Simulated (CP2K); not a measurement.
# NEXAFS of chloroketene from linear-response TDDFT

Aim: the absorption lines of gas-phase chloroketene (Cl L₂,₃ and C K edges), atom by atom, and how they depend on functional, basis and the core-level correction.

Main program and level: CP2K 2026.2; linear-response TDDFT with core-valence separation, all-electron GAPW.

**1. The structure**

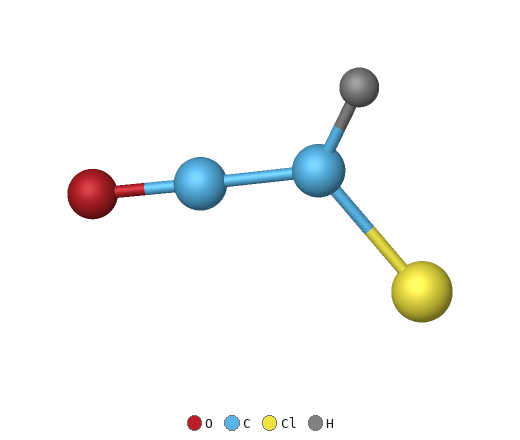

Start, viewed tilted; oxygen red, carbon blue, chlorine yellow, hydrogen grey.

Bond lengths: O1–C2 1.176 Å, C2–C3 1.292 Å, C3–Cl4 1.704 Å, C3–H5 1.079 Å. Angles: O1–C2–C3 179.1°, C2–C3–Cl4 119.3°, C2–C3–H5 125.1°, Cl4–C3–H5 115.6°.

**2. Geometry**

The start structure is a rough guess, built from the bonding pattern.

Input file run.inp:

```
&GLOBAL
  PROJECT mol
  RUN_TYPE GEO_OPT
  PRINT_LEVEL LOW
  PREFERRED_DIAG_LIBRARY SCALAPACK
&END GLOBAL
&MOTION
  &GEO_OPT
    OPTIMIZER BFGS
    MAX_ITER 60
    MAX_FORCE 6.0E-4
    MAX_DR 6.0E-3
    RMS_DR 3.0E-3
  &END GEO_OPT
&END MOTION
&FORCE_EVAL
  &DFT
    BASIS_SET_FILE_NAME BASIS_MOLOPT_UZH
    POTENTIAL_FILE_NAME POTENTIAL_UZH
    CHARGE 0
    &MGRID
      CUTOFF 320
      REL_CUTOFF 40
    &END MGRID
    &SCF
      EPS_SCF 1.0E-6
      MAX_SCF 60
    &END SCF
    &XC
      &XC_FUNCTIONAL PBE
      &END XC_FUNCTIONAL
    &END XC
  &END DFT
  &SUBSYS
    &CELL
      ABC 11 11 11
      PERIODIC XYZ
    &END CELL
    &TOPOLOGY
      &CENTER_COORDINATES
      &END CENTER_COORDINATES
    &END TOPOLOGY
    &COORD
      O     1.989500   -0.172500   -0.241100
      C     0.835000   -0.014100   -0.083500
      C    -0.430200    0.179600    0.095300
      Cl   -1.518400   -1.100600   -0.189500
      H    -0.875900    1.107500    0.418900
    &END COORD
    &KIND O
      BASIS_SET TZV2P-MOLOPT-PBE-GTH-q6
      POTENTIAL GTH-PBE-q6
    &END KIND
    &KIND C
      BASIS_SET TZV2P-MOLOPT-PBE-GTH-q4
      POTENTIAL GTH-PBE-q4
    &END KIND
    &KIND Cl
      BASIS_SET TZV2P-MOLOPT-PBE-GTH-q7
      POTENTIAL GTH-PBE-q7
    &END KIND
    &KIND H
      BASIS_SET TZV2P-MOLOPT-PBE-GTH-q1
      POTENTIAL GTH-PBE-q1
    &END KIND
  &END SUBSYS
&END FORCE_EVAL
```

Started as:

```sh
OMP_NUM_THREADS=2 cp2k.psmp -i run.inp -o run.out
```

Numbers of over 12 decimals in the logs are rounded to 6 here.

Log:

```text
 [... set-up and first SCF ...]
    15 DIIS/Diag.  0.90E-07    0.8     0.00000016       -42.9170865727 -3.66E-12
  *** SCF run converged in    15 steps ***
  Electronic density on regular grids:        -21.9999999918        0.0000000082
  Core density on regular grids:               21.9999999986       -0.0000000014
  Total charge density on r-space grids:        0.0000000068
  Total charge density g-space grids:           0.0000000068
  Overlap energy of the core charge distribution:               3.77064e-06
[...]
Total charge density on r-space grids:        0.0000000892
  Total charge density g-space grids:           0.0000000892
  Overlap energy of the core charge distribution:               2.59275e-06
  Self energy of the core charge distribution:               -103.313081
  Core Hamiltonian energy:                                     28.211708
  Hartree energy:                                              42.318541
  Exchange-correlation energy:                                -10.136682
  Total energy:                                               -42.919512
 ENERGY| Total FORCE_EVAL ( QS ) energy [hartree]            -42.919512
```

Elapsed: 1.9 min, on 2 threads of Arm Neoverse V1, shared host; peak memory 0.72 GiB; 3.2 min of CPU time.

The optimisation converged. Bond lengths (Å): O1–C2 1.177, C2–C3 1.323, C3–Cl4 1.737, C–H 1.086.

**3. Cl L₂,₃ edge, PBEh(45%), aug-pc-2**

One atom of each bonding pattern is excited: Cl4 (bonded to C).

Input file run.inp:

```
&GLOBAL
  PROJECT mol
  RUN_TYPE ENERGY
  PRINT_LEVEL LOW
  PREFERRED_DIAG_LIBRARY SCALAPACK
&END GLOBAL
&FORCE_EVAL
  &DFT
    BASIS_SET_FILE_NAME EMSL_BASIS_SETS
    POTENTIAL_FILE_NAME POTENTIAL
    AUTO_BASIS RI_XAS MEDIUM
    CHARGE 0
    &MGRID
      CUTOFF 300
      REL_CUTOFF 50
      NGRIDS 5
    &END MGRID
    &QS
      METHOD GAPW
    &END QS
    &POISSON
      PERIODIC NONE
      PSOLVER WAVELET
    &END POISSON
    &SCF
      SCF_GUESS ATOMIC
      EPS_SCF 1.0E-07
      MAX_SCF 60
    &END SCF
    &RELATIVISTIC
      METHOD ZORA
      ZORA_TYPE MP
      TRANSFORMATION ATOM
    &END RELATIVISTIC
    &XC
      &XC_FUNCTIONAL
        &HYB_GGA_XC_PBEH
          _BETA 0.45
        &END HYB_GGA_XC_PBEH
      &END XC_FUNCTIONAL
      &HF
        FRACTION 0.45
        &MEMORY
          MAX_MEMORY 4800
        &END MEMORY
      &END HF
    &END XC
    &XAS_TDP
      &DONOR_STATES
        DEFINE_EXCITED BY_INDEX
        ATOM_LIST 4
        STATE_TYPES 2p
        N_SEARCH 8
        LOCALIZE
      &END DONOR_STATES
      TAMM_DANCOFF T
      N_EXCITED 16
      EXCITATIONS RCS_SINGLET
      EXCITATIONS RCS_TRIPLET
      SOC
      GRID Cl 150 200
      &KERNEL
        RI_REGION 3
        &XC_FUNCTIONAL
          &HYB_GGA_XC_PBEH
            _BETA 0.45
          &END HYB_GGA_XC_PBEH
        &END XC_FUNCTIONAL
        &EXACT_EXCHANGE
          FRACTION 0.45
        &END EXACT_EXCHANGE
      &END KERNEL
    &END XAS_TDP
    &LOCALIZE
    &END LOCALIZE
  &END DFT
  &SUBSYS
    &CELL
      ABC 12 12 12
      PERIODIC NONE
    &END CELL
    &TOPOLOGY
      &CENTER_COORDINATES
      &END CENTER_COORDINATES
    &END TOPOLOGY
    &COORD
      O     1.998761   -0.176348   -0.266475
      C     0.846870   -0.009492   -0.092243
      C    -0.448097    0.177655    0.101416
      Cl   -1.561255   -1.126379   -0.179807
      H    -0.836279    1.134565    0.437109
    &END COORD
    &KIND O
      BASIS_SET aug-pc-2
      POTENTIAL ALL
    &END KIND
    &KIND C
      BASIS_SET aug-pc-2
      POTENTIAL ALL
    &END KIND
    &KIND Cl
      BASIS_SET aug-pc-2
      POTENTIAL ALL
    &END KIND
    &KIND H
      BASIS_SET aug-pc-2
      POTENTIAL ALL
    &END KIND
  &END SUBSYS
&END FORCE_EVAL
```

Log:

```text
[banner, memory and clock lines left out]
 [... set-up lines ...]
 [... banner ...]
 TOTAL NUMBERS AND MAXIMUM NUMBERS
  Total number of            - Atomic kinds:                                   4
                             - Atoms:                                          5
                             - Shell sets:                                    61
                             - Shells:                                        67
                             - Primitive Cartesian functions:                111
                             - Cartesian basis functions:                    249
                             - Spherical basis functions:                    211
  Maximum angular momentum of the orbital basis functions:                     3
 SCF PARAMETERS         Density guess:                                    ATOMIC
                        max_scf:                                              60
                        max_scf_history:                                       0
                        max_diis:                                              4
                        eps_scf:                                        1.00E-07
                        eps_scf_history:                                0.00E+00
                        eps_diis:                                       1.00E-01
                        eps_eigval:                                     1.00E-05
                        level_shift [a.u.]:                             0.000000
                        Mixing method:                           DIRECT_P_MIXING
                        No outer SCF
 Extrapolation method: initial_guess
 Number of electrons:                                                         38
 Number of occupied orbitals:                                                 19
 Number of molecular orbitals:                                                19
 Number of orbital functions:                                                211
 Number of independent orbital functions:                                    211
 SCF WAVEFUNCTION OPTIMIZATION
  Step     Update method      Time    Convergence         Total energy    Change
     1 P_Mix/Diag. 0.40E+00   26.9     0.37397658      -614.8340026832 -6.15E+02
     2 P_Mix/Diag. 0.40E+00    2.9     0.35049861      -614.4291776661  4.05E-01
     3 P_Mix/Diag. 0.40E+00    2.8     0.22492679      -614.2479371934  1.81E-01
     4 P_Mix/Diag. 0.40E+00    2.8     0.14793768      -614.1621350100  8.58E-02
     5 P_Mix/Diag. 0.40E+00    2.9     0.09411693      -614.1191775313  4.30E-02
     6 DIIS/Diag.  0.51E-02    2.9     0.06392663      -614.0965776222  2.26E-02
     7 DIIS/Diag.  0.15E-02    2.8     0.00253646      -614.0674550061  2.91E-02
     8 DIIS/Diag.  0.68E-03    2.9     0.00058766      -614.0674581942 -3.19E-06
     9 DIIS/Diag.  0.11E-02    2.9     0.00050099      -614.0674580508  1.43E-07
    10 DIIS/Diag.  0.15E-03    2.9     0.00012908      -614.0674585469 -4.96E-07
    11 DIIS/Diag.  0.35E-04    2.9     0.00005610      -614.0674585710 -2.41E-08
    12 DIIS/Diag.  0.12E-04    2.9     0.00001071      -614.0674585733 -2.23E-09
    13 DIIS/Diag.  0.67E-05    2.9     0.00000474      -614.0674585734 -1.42E-10
    14 DIIS/Diag.  0.41E-05    2.9     0.00000197      -614.0674585734 -3.29E-11
    15 DIIS/Diag.  0.39E-05    2.9     0.00000122      -614.0674585735 -3.87E-12
    16 DIIS/Diag.  0.47E-06    2.9     0.00000065      -614.0674585735 -3.41E-12
    17 DIIS/Diag.  0.14E-06    2.9     0.00000038      -614.0674585735 -2.50E-12
    18 DIIS/Diag.  0.91E-07    2.9     0.00000012      -614.0674585735  2.84E-12
    19 DIIS/Diag.  0.24E-07    2.9     0.00000001      -614.0674585735  7.96E-13
  *** SCF run converged in    19 steps ***
  Electronic density on regular grids:        -23.5889269535       14.4110730465
  Core density on regular grids:               38.0000000000        0.0000000000
  Hard and soft densities (Lebedev):         -297.4947188179     -283.0836459653
  Total Rho_soft + Rho1_hard - Rho1_soft      -37.9999998060
  Total charge density (r-space):               0.0000001940
  Total Rho_soft + Rho0_soft (g-space):         0.0000000894
  Overlap energy of the core charge distribution:               1.11689e-05
  Self energy of the core charge distribution:               -331.388514
  Core Hamiltonian energy:                                   -288.634049
  Hartree energy:                                              92.186405
  Exchange-correlation energy:                                 -6.647043
  Hartree-Fock Exchange energy:                               -20.884525
  GAPW| Exc from hard and soft atomic rho1:                   -20.169667
  GAPW| local Eh = 1 center integrals:                        -38.530077
  Total energy:                                              -614.067459
  !===========================================================================!
  !                              XAS TDP                                      !
  !    Starting TDDFPT driven X-rays absorption spectroscopy calculations     !
  !===========================================================================!
  # Create and initialize the XAS_TDP environment
 LOCALIZE| The spread relative to a set of orbitals is computed
 LOCALIZE| Orbitals to be localized: Those with index between          1 and        8
 LOCALIZE| Spread defined by the Berry phase operator
 LOCALIZE| Optimal unitary transformation generated by Jacobi algorithm
  XAS_TDP| Reference calculation: Restricted Closed-Shell Kohn-Sham
  XAS_TDP| Tamm-Dancoff Approximation (TDA): On
  XAS_TDP| Transition Dipole Representation: VELOCITY
  XAS_TDP| EPS_PGF_XAS: 1.0E-05 (= EPS_PGF_ORB)
  XAS_TDP| EPS_FILTER: 1.0E-10
  XAS_TDP| Radial Grid(s) Info: Kind,  na,  nr
                                  Cl, 150, 200
  XAS_TDP| RI Region's Radius:  3.00 Ang
  XAS_TDP| XC Kernel Functional(s) used for the kernel:
 [... set-up lines ...]
  XAS_TDP| Exact Exchange Kernel: Yes
  EXACT_EXCHANGE| Scale: 0.450
  EXACT_EXCHANGE| Potential : Coulomb
  EXACT_EXCHANGE| EPS_SCREENING: 1.0E-08
  XAS_TDP| Overlap matrix occupation:  1.00
  # Localizing core orbitals for better identification
    Spread Functional     sum_in -w_i ln(|z_in|^2)    sum_in w_i(1-|z_in|^2)
                          sum_in w_i(1-|z_in|^2)/n
    Initial Spread (Berry) :                 1.1115467392        1.1087561725
                                             0.1385945216
    Localization by iterative Jacobi rotation
    Localization  for spin   1 converged in   3856 iterations
    Spread Functional     sum_in -w_i ln(|z_in|^2)    sum_in w_i(1-|z_in|^2)
                          sum_in w_i(1-|z_in|^2)/n
    Total Spread (Berry) :                   0.9333598948        0.9316264245
                                             0.1164533031
  # Diagonalize localized MOs wrt the KS matrix in the subspace of each excited
    atom for better donor state identification.
  # Assign the relevant subset of the    8  lowest energy MOs to excited atoms
                    Associated    Associated        Distance to   MO spread (Ang^2)
  Spin  MO index    atom index     atom kind    MO center (Ang)   -w_i ln(|z_ij|^2)
     1         1             4            Cl          3.206E-06           3.176E-03
     1         5             4            Cl          1.458E-03           6.562E-02
     1         6             4            Cl          1.231E-03           5.740E-02
     1         7             4            Cl          1.581E-04           5.726E-02
     1         8             4            Cl          1.601E-04           5.727E-02
  # Integrating the xc kernel on the atomic grids ...
      Excited atom, natoms in RI_REGION:
                 4                    4
  # Computing the RI 3-center Coulomb integrals ...
  # Computing the RI 3-center Exchange integrals for batch    1(/   1) of 1 atoms of kind: Cl
  # Start of calculations for donor state of type 2p for atom   4 of kind Cl
    The following localized MO(s) have been associated with the donor state(s)
    based on the overlap with the components of a minimal STO basis:
                                             Spin   MO index     overlap(sum)
                                                1          6          1.61813
                                                1          7          1.54536
                                                1          8          1.33972
    The next best overlap for spin 1 is 0.01022 for MO with index    5
    Mulliken population analysis retricted to the associated MO(s) yields:
                                                  Spin  MO index     charge
                                                     1         6      1.000
                                                     1         7      1.000
                                                     1         8      1.000
    Calculations done:
    First singlet XAS excitation energy (eV):                198.872614
    First triplet XAS excitation energy (eV):                198.623680
    First SOC XAS excitation energy (eV):                    198.101772
  !===========================================================================!
  !     End of TDDFPT driven X-rays absorption spectroscopy calculations      !
  !===========================================================================!
 ENERGY| Total FORCE_EVAL ( QS ) energy [hartree]           -614.067459
```

Run time: 93 s. Hardware: 2 threads; peak memory 2.5 GiB; 2.7 min of CPU time.

211 basis functions. The leading line of an atom is its first one with 35 % of the strongest within 2.5 eV of its lowest line over the strength cut. The first lines with a strength over 0.0003, states within 0.01 eV together:

| atom | energy (eV) | states | strength, one atom |
| --- | --- | --- | --- |
| Cl4 (bonded to C) | 198.26 | 2 | 0.0080 |
|  | 199.78 | 2 | 0.0053 |
|  | 201.49 | 1 | 0.0007 |
|  | 201.58 | 1 | 0.0006 |
|  | 201.66 | 1 | 0.0031 |
|  | 202.37 | 2 | 0.0025 |
|  | 202.50 | 2 | 0.0020 |

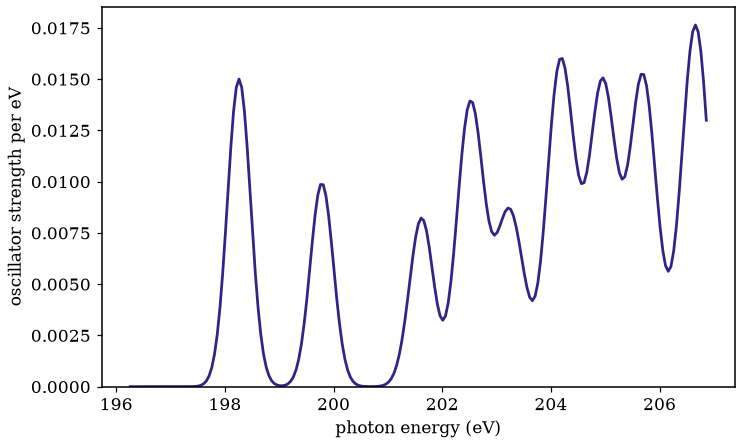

The Cl L₂,₃ spectrum of all atoms, Gaussian full width 0.5 eV.

**4. GW2X correction, Cl L₂,₃ edge**

Changed: GW2X switched on. The orbitals of the earlier run with this functional and basis are copied in, so most of the SCF is skipped.

Edit run.inp of step 3 so:

```diff
@@ -25,3 +25,3 @@
     &SCF
-      SCF_GUESS ATOMIC
+      SCF_GUESS RESTART
       EPS_SCF 1.0E-07
@@ -72,2 +72,4 @@
       &END KERNEL
+      &GW2X
+      &END GW2X
     &END XAS_TDP
```

Log:

```text
 [... SCF ...]
 Total energy:                                              -614.067459
 [...]
  # Start of calculations for donor state of type 2p for atom   4 of kind Cl
    The following localized MO(s) have been associated with the donor state(s)
    based on the overlap with the components of a minimal STO basis:
                                             Spin   MO index     overlap(sum)
                                                1          6          1.61813
                                                1          7          1.54536
                                                1          8          1.33972
    The next best overlap for spin 1 is 0.01022 for MO with index    5
    Mulliken population analysis retricted to the associated MO(s) yields:
                                                  Spin  MO index     charge
                                                     1         6      1.000
                                                     1         7      1.000
                                                     1         8      1.000
    - GW2X correction for donor MO with spin  1 and MO index    6:
                             iteration                convergence (eV)
                                     1                       10.738324
                                     2                        1.175943
                                     3                        0.007293
      Final GW2X shift for this donor MO (eV):   2.652396
    - GW2X correction for donor MO with spin  1 and MO index    7:
                             iteration                convergence (eV)
                                     1                       10.806992
[...]
Final GW2X shift for this donor MO (eV):   2.747152
    - GW2X correction for donor MO with spin  1 and MO index    8:
                             iteration                convergence (eV)
[...]
2                        1.185192
                                     3                        0.008195
      Final GW2X shift for this donor MO (eV):   2.742083
    Calculations done:
    First singlet XAS excitation energy (eV):                201.614696
    First triplet XAS excitation energy (eV):                201.282845
    First SOC XAS excitation energy (eV):                    200.788012
    Ionization potentials for XPS (GW2X + SOC):              208.334382
                                                             206.898121
                                                             206.753610
  !===========================================================================!
  !     End of TDDFPT driven X-rays absorption spectroscopy calculations      !
  !===========================================================================!
 ENERGY| Total FORCE_EVAL ( QS ) energy [hartree]           -612.776280
```

Wall time 44 s (2 threads); peak memory 2.8 GiB.

The closing ENERGY line (-612.776 Ha) differs from the SCF total energy (-614.067 Ha); it is printed after the GW2X step and isn't used here.

The lowest line over the strength cut lies at 200.99 eV, against 198.26 eV (PBEh(45%), aug-pc-2).

Core ionisation energies at this level: Cl4 206.75/206.90/208.33 eV; the 2p½ level lies 1.51 eV above the 2p3/2 pair.

(Part 1 of 2 ends here.)

[Banner, clock and machine lines of the logs are left out without a mark of their own.]

[Logs are printed without paths, hosts, clocks, repeated set-up lines and the standing remarks that a program may print on its own settings, such as how far it seeks lower states.]

[Hosts, paths, dates, database ids (printed as entryN), source tags and the programs' standing remarks are cut or masked in the printed files.]
